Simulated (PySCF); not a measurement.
```xyz
12
charge 0, multiplicity 1
F     1.2705   -0.5732    1.7854
C     0.2141   -1.1296    1.1263
F     0.6495   -2.3022    0.6289
F    -0.7249   -1.4680    2.0208
C    -0.3262   -0.2087    0.0920
C     0.8960    0.1244   -0.8542
Si    0.4132    1.5789    0.2858
Br   -0.8879    3.1301   -0.4670
H    -1.2512   -0.6859   -0.2637
H     1.7356   -0.6582   -0.6467
H     0.6652    0.3855   -1.8973
H     1.0528    2.5333    1.3635
```

Geometry: a frame of a GFN2-xTB molecular-dynamics simulation, not a minimum.

Describe the molecule in this file.

Formula C₃H₄BrF₃Si. Its SMILES string is `FC(F)(F)[C@@H]1C[Si@H]1Br`. Independent rings (smallest set): 1 of 3 members. Among its groups: C–F bond, Si–H bond. Coordination, clear cases only: 1 C tetrahedral.

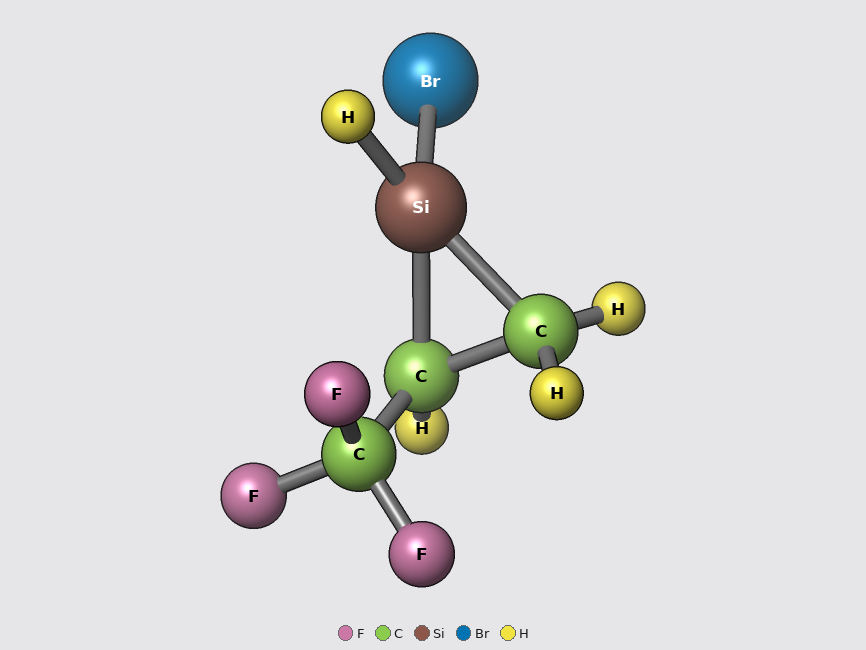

The PBE0/pcSseg-1 NMR shielding run behind this (12 atoms in its input) needed 70 s (wall time) on one thread (processor not recorded).
